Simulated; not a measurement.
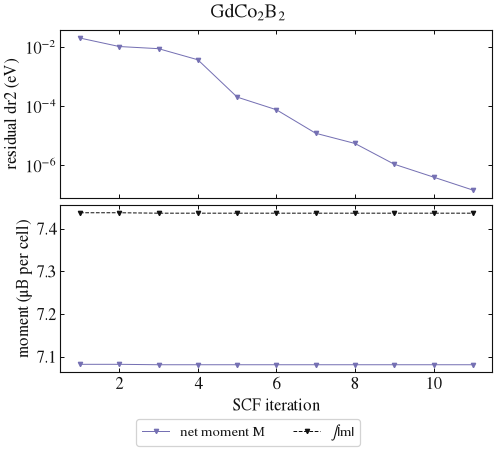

The plot shows the SCF iterations of a calculation: density residual dr2, magnetic moments. The run starts from the density of an earlier run. dr2 is the charge part; the magnetisation has a residual of its own.

GdCo2B2 (Cm, 5 atoms in the cell; atom 2 (Co) moved 0.05 Å along y); the program, DFT r2SCAN, scalar-relativistic, plane waves, PAW; cutoff 500 eV, 12×12×12 k-mesh, Gaussian smearing of 0.05 eV, collinear spins.

### Was self-consistency reached?

It was still iterating, at step 11, when the time limit ended it. The residual is still falling at the last step (down to 1.4 × 10⁻⁷).

### How do the moments develop?

The net moment stays at 7.1 μB per cell, though in an unconverged run this needn't be final.

Timing: the r2SCAN single point behind this (5 atoms in its input) was stopped at its time limit after 2.9 min of wall time on 4 threads of Arm Neoverse V2, with a peak memory of 2.1 GiB. The host was shared, and the program was a development build.
